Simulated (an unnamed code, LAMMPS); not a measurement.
The Lowdin charge (valence less population) computed for liquid (Cs,Li)Cl at 1300 K.

Computed with the unnamed code: Kohn-Sham DFT, PBE, PAW (set soft_2), plane waves. Settings: cutoff 420 eV, 1×1×1 k-mesh, Fermi-Dirac occupations, smearing width 0.05 eV, threads 8, repeats 1×1×1. One k-point samples the zone, so gaps and level spacings can miss the band edges. The program's warnings: xc potential rough in thin density. The pressure of a single frame lacks the kinetic term. The levels lack spin–orbit coupling, which is large for the heavy elements here.

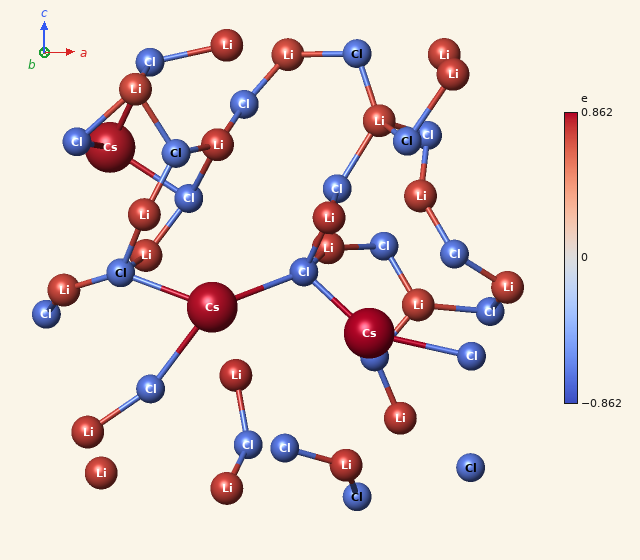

Atoms coloured by Lowdin charge (valence less population). Drawn is a slice 6 Å thick, seen along the normal of the ac plane. Bonds to atoms that aren't drawn are left out.

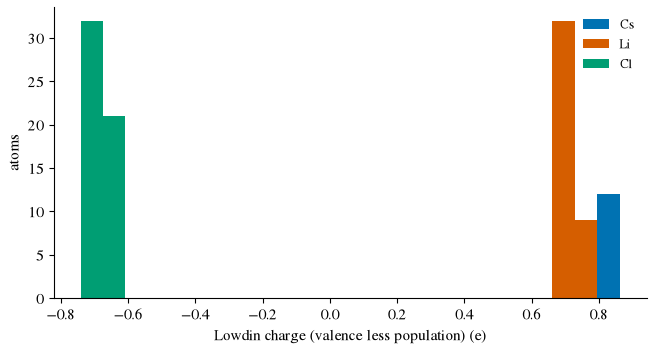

Lowdin charge (valence less population) as a stacked histogram.

Question: Read off the main features.

Electrons move towards the most electronegative element, Cl, which turns negative. Of the Lowdin charge (valence less population) by atom, the largest in size is 0.862 e, on Cs6; means by element: Cs 0.841, Li 0.717, Cl -0.680.

These charges lack the spilled electrons, 0.033 e an atom on average. Lowdin charge (valence less population) by element, in e:

| element | atoms | mean | spread (r.m.s.) | least | largest |
| --- | --- | --- | --- | --- | --- |
| Cs | 12 | 0.841 | 0.013 | 0.818 | 0.862 |
| Li | 41 | 0.717 | 0.018 | 0.698 | 0.773 |
| Cl | 53 | -0.680 | 0.020 | -0.742 | -0.641 |

The atoms farthest from the mean of their element:

| atom | x, y, z (Å) | Lowdin charge (valence less population) (e) |
| --- | --- | --- |
| Cl75 | 10.40, 12.84, 3.76 | -0.742 |
| Li51 | 0.86, 0.58, 3.62 | 0.773 |
| Li40 | 6.27, 9.83, 3.76 | 0.766 |
| Cl65 | 1.48, 0.10, 11.84 | -0.727 |
| Cl101 | 12.36, 14.05, 9.79 | -0.722 |
| Cl76 | 3.92, 5.17, 11.69 | -0.641 |
| Li30 | 9.09, 5.08, 9.49 | 0.749 |
| Cl103 | 10.27, 8.46, 14.74 | -0.649 |

Wall times in the study that this comes from, which may hold more runs than are used here (Cs12Li41Cl53, 106 atoms), on shared hosts:

| program | run | level | charge | k-mesh | cutoff | hardware | runs | wall time |
| --- | --- | --- | --- | --- | --- | --- | --- | --- |
| unnamed code | SCF and DOS | PBE | 0 | 1×1×1 | 420 eV | 8 threads of AMD EPYC 7R43 (Zen 3) | 3 | 42 to 61 s each |
| unnamed code | SCF and DOS | PBE, medium-accuracy support functions | 0 | 1×1×1 | 420 eV | 8 threads of AMD EPYC 7R43 (Zen 3) | 1 | 3 min |
| unnamed code | SCF and DOS | PBE, spin-polarised | -1 | 1×1×1 | 420 eV | 8 threads of AMD EPYC 7R43 (Zen 3) | 1 | 79 s |
| unnamed code | SCF and DOS (altered settings) | PBE | 0 | 1×1×1 | 200 eV | 8 threads of AMD EPYC 7R43 (Zen 3) | 1 | 14 s |

[Hosts, paths, dates, database ids (printed as entryN), source tags and the programs' standing remarks are cut or masked in the printed files.]
